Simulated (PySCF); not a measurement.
Single-point calculation of C5H12S

C5H12S (1-pentanethiol), computed with BLYP/6-31G*, RKS (PySCF 2.14.0).

The geometry comes from this level: PBE0-D4/def2-TZVP.

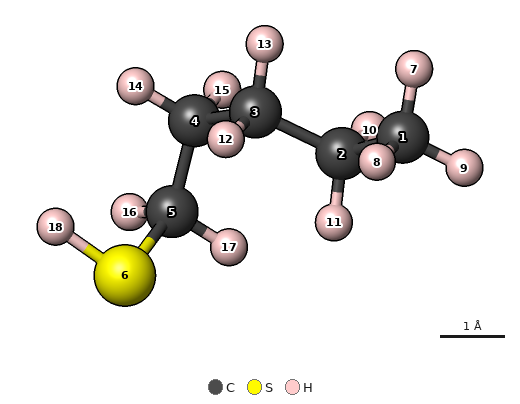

*The input geometry (ball-and-stick view, seen at a tilt; atoms are numbered from 1 in the order of the input).*

## Key numbers

```tsv
quantity	value
outcome	converged
total energy	−595.773751 hartree
basis functions	112
HOMO	−5.13 eV
LUMO	0.28 eV
dipole moment	1.68 D
hardware	1 thread of Intel Xeon @ 2.70GHz, 189 GiB of memory available, shared host
wall time	45 s
peak memory	0.63 GiB
```

## Input file (calc.py)
```python
# 1-pentanethiol
from pyscf import gto, dft

system = gto.M(
    atom=[
    ('C', (-0.997990, 2.375080, 0.021870)),
    ('C', (-0.913230, 0.862710, 0.132680)),
    ('C', (0.488290, 0.382170, 0.473370)),
    ('C', (0.599160, -1.117710, 0.702290)),
    ('C', (0.203520, -1.990090, -0.478500)),
    ('S', (1.132020, -1.686180, -2.006490)),
    ('H', (-0.715470, 2.855490, 0.962910)),
    ('H', (-0.323320, 2.748310, -0.753500)),
    ('H', (-2.008450, 2.704790, -0.230060)),
    ('H', (-1.616230, 0.507630, 0.896320)),
    ('H', (-1.237600, 0.416810, -0.813540)),
    ('H', (1.173390, 0.676780, -0.328450)),
    ('H', (0.831710, 0.896180, 1.378220)),
    ('H', (1.625970, -1.364550, 0.993610)),
    ('H', (-0.035790, -1.404720, 1.550500)),
    ('H', (0.287220, -3.046900, -0.219750)),
    ('H', (-0.837330, -1.817510, -0.762110)),
    ('H', (2.344150, -1.998270, -1.519380)),
],
    verbose=3,
    charge=0,
    max_memory=1860,
    basis='6-31g*',
    spin=0,
)

mf = dft.RKS(system, xc='blyp')
mf.conv_tol = 1e-10
mf.grids.level = 5
mf.kernel()
if not mf.converged:
    mf = mf.newton().run(mf.mo_coeff, mf.mo_occ)

e_final = mf.e_tot
print(f'total energy: {e_final:.8f} hartree')
```

Run as:
```bash
OMP_NUM_THREADS=1 python calc.py
```

## The program's output
```
converged SCF energy = -595.773751152435
total energy: -595.77375115 hartree
```

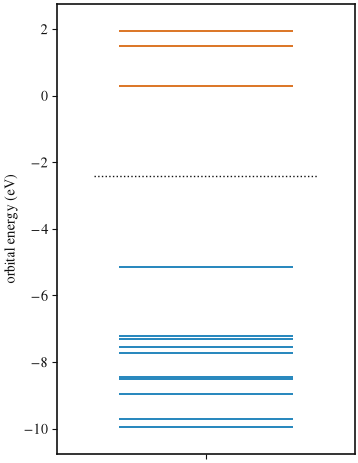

*Orbital energies near the frontier; the dotted line parts filled from empty levels, and levels within 0.02 eV of each other stand side by side.*

Highest filled −5.13 eV, lowest empty 0.28 eV, 5.41 eV apart.
